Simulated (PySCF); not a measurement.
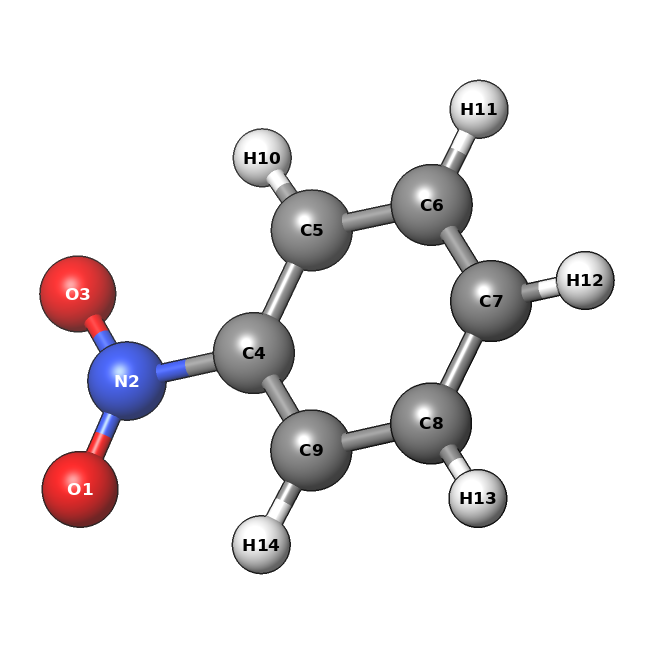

The computed structure is the end point of a PBE0-D3(BJ)/def2-SVP optimisation. No frequency run is at hand to confirm it as a minimum. Method: delta-SCF UKS SCAN, pcX-2 on the ionised atom, pcseg-1 elsewhere, spin-free X2C (PySCF 2.14.0).

Give the core-electron binding energies (to vacuum) of O1 1s, N2 1s, C4 1s, C5 1s, C6 1s, C7 1s.

```csv
atom,level,binding energy (eV)
O1,1s,538.4
N2,1s,411.6
C4,1s,291.9
C5,1s,291.1
C6,1s,291.1
C7,1s,291.1
```

Time and hardware: the PySCF run behind this (14 atoms in its input) took 72 s of wall time on one thread of Arm Neoverse V1, with a peak memory of 0.71 GiB. The host was shared, so the time is rough.
